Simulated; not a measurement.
GaH$_{2}$OCl$_{2}$: several calculations on one system

**1. Relaxation**

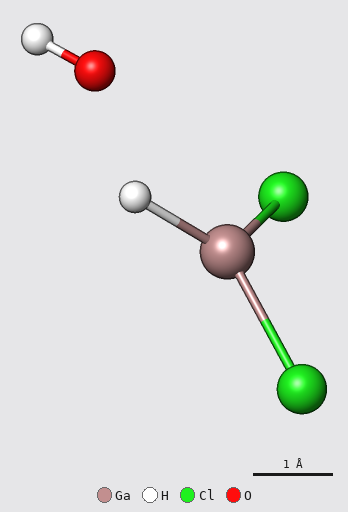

Starting structure of GaH2OCl2 (multiplicity 2). The picture is a ball-and-stick view, seen from a free direction.

The run was meant to prepare an end point of a later path (reaction) calculation, from a guessed geometry; whether the relaxed structure still is that end point isn't judged here.

Method: UHF/def2-SVP.

The input:
```yaml
crystal:
  periodic: [false, false, false]
  atoms:
    - { symbol: Ga, position_ang: [0.035265, -0.111073, -0.112267] }
    - { symbol: H, position_ang: [0.066592, -0.607034, 1.367294] }
    - { symbol: Cl, position_ang: [1.823215, 0.276105, -1.236561] }
    - { symbol: Cl, position_ang: [-1.818446, 0.152884, -1.168051] }
    - { symbol: O, position_ang: [0.005128, 0.057222, 3.482938] }
    - { symbol: H, position_ang: [-0.626154, -0.569204, 3.843746] }
magnetization:
  spin_polarized: true
  initial_magnetization: 1
basis:
  gaussian: { orbitals: def2-SVP }
hamiltonian:
  xc: hf
relax:
  f_tol: 0.03
  max_steps: 50
```

Run as
```bash
dft run input.yaml --threads 2 --pin off --max-ram 3072MiB --backend cpu --events-out ev --progress --plain --runs-dir out
```

Where does the relaxation end?

H2 moves most after the best rigid fit: 1.80 Å. Largest moves by element: H 1.80 Å, Cl 1.48 Å, O 0.93 Å, Ga 0.65 Å. Among the contacts that change: Ga1–O5 3.599 → 2.251 Å, Ga1–Cl4 2.150 → 2.176 Å, Ga1–Cl3 2.147 → 2.172 Å, Ga1–H2 1.561 → 1.548 Å. New bonds form, among them: Ga1–O5 (3.60 → 2.25 Å). Bond angles that change, for instance: Cl3–Ga1–Cl4 116.0° → 113.6°. After 34 accepted moves (42 points after the start) the energy has fallen by 58.0 kJ/mol. Largest force component: 0.51 eV/Å at the start, 0.028 eV/Å at the end. The line search rejected the trial steps at points 6, 15, 20, 23, 27, 32, 39, 41 of the run, counted from 0. The forces were under the threshold at step 35 (counted from 0), but the run went on from there.

History of the run:

```json
{"step": "0", "E − E(0), kJ/mol": "0.00", "largest force component, eV/Å": "0.5100", "note": ""}
{"step": "1", "E − E(0), kJ/mol": "-3.48", "largest force component, eV/Å": "0.8660", "note": ""}
{"step": "2", "E − E(0), kJ/mol": "-6.09", "largest force component, eV/Å": "0.7375", "note": ""}
{"step": "3", "E − E(0), kJ/mol": "-7.28", "largest force component, eV/Å": "0.3048", "note": ""}
{"step": "4", "E − E(0), kJ/mol": "-8.92", "largest force component, eV/Å": "0.1608", "note": ""}
{"step": "5", "E − E(0), kJ/mol": "-10.48", "largest force component, eV/Å": "0.0704", "note": ""}
{"step": "6", "E − E(0), kJ/mol": "-8.13", "largest force component, eV/Å": "1.7208", "note": "rejected"}
{"step": "7", "E − E(0), kJ/mol": "-11.62", "largest force component, eV/Å": "0.3102", "note": ""}
{"step": "8", "E − E(0), kJ/mol": "-12.88", "largest force component, eV/Å": "0.4969", "note": ""}
{"step": "9", "E − E(0), kJ/mol": "-15.40", "largest force component, eV/Å": "0.5518", "note": ""}
{"step": "10", "E − E(0), kJ/mol": "-19.22", "largest force component, eV/Å": "0.3756", "note": ""}
{"step": "12", "E − E(0), kJ/mol": "-31.94", "largest force component, eV/Å": "0.4558", "note": ""}
{"step": "13", "E − E(0), kJ/mol": "-41.35", "largest force component, eV/Å": "0.1860", "note": ""}
{"step": "15", "E − E(0), kJ/mol": "-47.83", "largest force component, eV/Å": "0.3416", "note": "rejected"}
{"step": "17", "E − E(0), kJ/mol": "-49.07", "largest force component, eV/Å": "0.1643", "note": ""}
{"step": "18", "E − E(0), kJ/mol": "-50.00", "largest force component, eV/Å": "0.1512", "note": ""}
{"step": "20", "E − E(0), kJ/mol": "-50.40", "largest force component, eV/Å": "0.3329", "note": "rejected"}
{"step": "22", "E − E(0), kJ/mol": "-51.29", "largest force component, eV/Å": "0.1348", "note": ""}
{"step": "23", "E − E(0), kJ/mol": "-48.38", "largest force component, eV/Å": "1.7191", "note": "rejected"}
{"step": "25", "E − E(0), kJ/mol": "-52.58", "largest force component, eV/Å": "0.1230", "note": ""}
{"step": "27", "E − E(0), kJ/mol": "-48.10", "largest force component, eV/Å": "2.2740", "note": "rejected"}
{"step": "29", "E − E(0), kJ/mol": "-55.16", "largest force component, eV/Å": "0.1400", "note": ""}
{"step": "30", "E − E(0), kJ/mol": "-55.87", "largest force component, eV/Å": "0.4484", "note": ""}
{"step": "32", "E − E(0), kJ/mol": "-55.06", "largest force component, eV/Å": "0.2412", "note": "rejected"}
{"step": "34", "E − E(0), kJ/mol": "-57.22", "largest force component, eV/Å": "0.0749", "note": ""}
{"step": "35", "E − E(0), kJ/mol": "-57.71", "largest force component, eV/Å": "0.0282", "note": ""}
{"step": "37", "E − E(0), kJ/mol": "-57.80", "largest force component, eV/Å": "0.0619", "note": ""}
{"step": "39", "E − E(0), kJ/mol": "-57.94", "largest force component, eV/Å": "0.1346", "note": "rejected"}
{"step": "40", "E − E(0), kJ/mol": "-57.97", "largest force component, eV/Å": "0.0221", "note": ""}
{"step": "42", "E − E(0), kJ/mol": "-57.98", "largest force component, eV/Å": "0.0280", "note": ""}
```

Final geometry:

```xyz
6

Ga    0.0204   -0.5499    0.3731
H     0.2232   -2.0844    0.3511
Cl    1.6777    0.8313    0.1229
Cl   -1.9254    0.3446   -0.0101
O    -0.1323   -0.1276    2.5792
H    -0.3780    0.7849    2.7609
```

The end point in the same view:

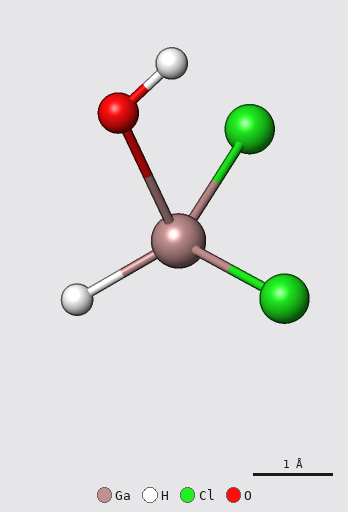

Limits of the set-up: the start holds two separate molecules, 2.2 Å apart at their closest, whose relative position is a soft coordinate and is computed without a dispersion correction; Hartree-Fock leaves out electron correlation.

**2. Relaxation**

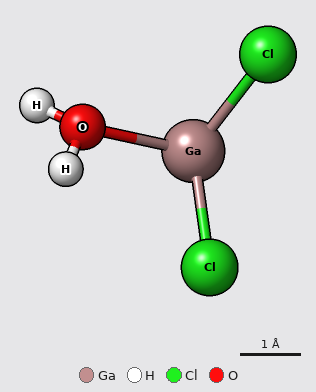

GaH₂OCl₂ (multiplicity 2), before the relaxation. The picture is a ball-and-stick view, seen face on.

The run was meant to prepare an end point of a later path (reaction) calculation, from a guessed geometry; whether the relaxed structure still is that end point isn't judged here.

Theory: UHF/def2-SVP.

Input file:
```yaml
crystal:
  periodic: [false, false, false]
  atoms:
    - { symbol: Ga, position_ang: [-0.034532, 0.542441, 0.059562] }
    - { symbol: H, position_ang: [0.131483, 0.486153, 2.82777] }
    - { symbol: Cl, position_ang: [1.881453, -0.246977, -0.6527] }
    - { symbol: Cl, position_ang: [-1.780716, -0.713862, -0.458924] }
    - { symbol: O, position_ang: [-0.002428, -0.134036, 2.095422] }
    - { symbol: H, position_ang: [-0.70966, -0.734818, 2.30597] }
magnetization:
  spin_polarized: true
  initial_magnetization: 1
basis:
  gaussian: { orbitals: def2-SVP }
hamiltonian:
  xc: hf
relax:
  f_tol: 0.03
  max_steps: 50
```

Command:
```bash
dft run input.yaml --threads 2 --pin off --max-ram 3072MiB --backend cpu --events-out ev --progress --plain --runs-dir out
```

> What does the optimiser find from here?

The energy falls by 2.74 kcal/mol in 13 accepted moves (17 points after the start). The largest force component goes from 0.83 to 0.013 eV/Å. The line search rejected the trial steps at points 4, 7, 12, 16 of the run, counted from 0. The forces were under the threshold at step 15 (counted from 0), but the run went on from there. The atom that moves furthest after the best rigid fit is H2 (0.90 Å). Largest moves by element: H 0.90 Å, Cl 0.43 Å, O 0.38 Å, Ga 0.19 Å. Near-neighbour distances that change, for instance: Ga1–O5 2.146 → 2.167 Å, Ga1–Cl3 2.191 → 2.209 Å, H2–O5 0.969 → 0.951 Å. Among the angles between lasting bonds that change: Ga1–O5–H2 121.2° → 112.2°, Cl3–Ga1–O5 100.5° → 92.2°, H2–O5–H6 109.9° → 107.8°.

History of the run:

```
step  E − E(0), kcal/mol  largest force component, eV/Å      note
   0                0.00                         0.8269          
   1               -0.46                         0.2633          
   2               -0.57                         0.0646          
   3               -0.64                         0.1346          
   4               -0.52                         0.7428  rejected
   5               -0.69                         0.0454          
   6               -0.84                         0.3348          
   7                0.42                         2.3946  rejected
   8               -1.05                         0.3073          
   9               -1.40                         0.3664          
  10               -1.86                         0.2674          
  11               -2.25                         0.3721          
  12               -1.76                         1.6400  rejected
  13               -2.55                         0.1184          
  14               -2.68                         0.0947          
  15               -2.74                         0.0125          
  16               -2.73                         0.0548  rejected
  17               -2.74                         0.0125
```

The structure at the end:

```xyz
6

Ga   -0.1951    0.6122   -0.0221
H     0.6349   -0.1282    2.4120
Cl    1.8772   -0.1211   -0.2409
Cl   -1.7585   -0.8994   -0.4119
O    -0.2070    0.1906    2.1038
H    -0.8658   -0.4552    2.3363
```

After the run, drawn alike:

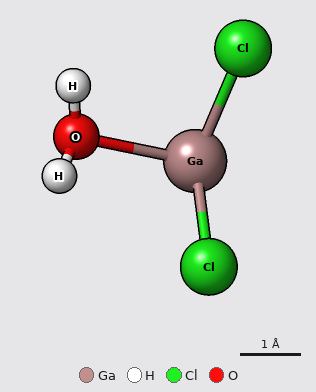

Limits of the set-up: Hartree-Fock leaves out electron correlation.

**3. Path**

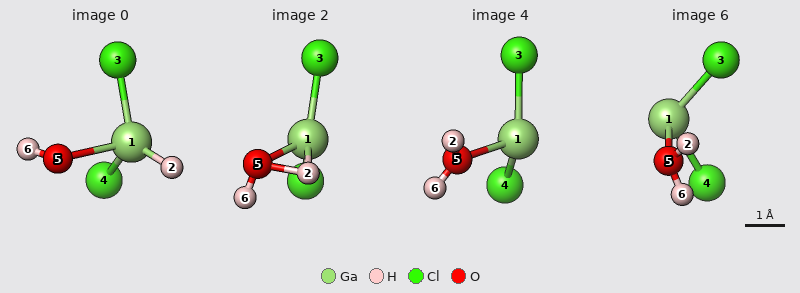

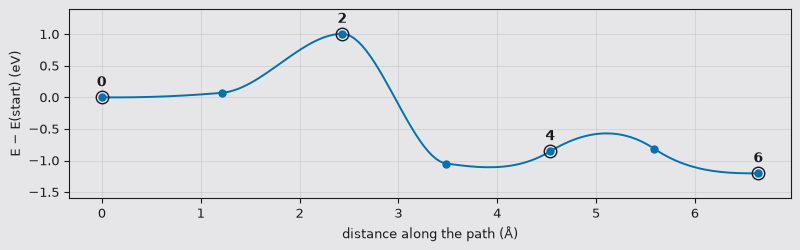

NEB run on GaH$_{2}$OCl$_{2}$ (multiplicity 2). Images are numbered from 0 (start) to 6 (end). Style: ball-and-stick. Shown at a tilt.

Computed with UHF/def2-SVP. Set-up: 5 movable images; climbing image; force threshold 0.05 eV/Å; iteration limit 60; starting path through a guess of the saddle point.

Read off the barrier and say what moves.

The path has more than one stage, and so few images may leave a stage unresolved. Breaking: Ga1–H2 (1.55 → 1.75 at the top → 2.68 Å). Forming: H2–O5 (2.99 → 1.35 at the top → 0.95 Å). The energy climbs by 1.00 eV to image 2 and then falls by 2.21 eV, so the end point sits at −1.20 eV. The profile has 2 maxima (images 2, 5) with a dip at image 3 (−1.05 eV), so the process runs in steps. The band converged in 31 iterations. The largest component of the band force went from 100 to 0.0062 eV/Å. The climbing image converged on the top of the path. Its vibrational analysis gives one imaginary mode (1514i cm⁻¹), as a transition state must have.

Limits of the set-up: Hartree-Fock leaves out electron correlation.

Run times: 4 timed runs behind this took 28 s to 5.2 min of wall time each, on 2 threads of Intel Xeon Platinum 8375C (Ice Lake). The hosts were shared with other jobs. The program was a development build.
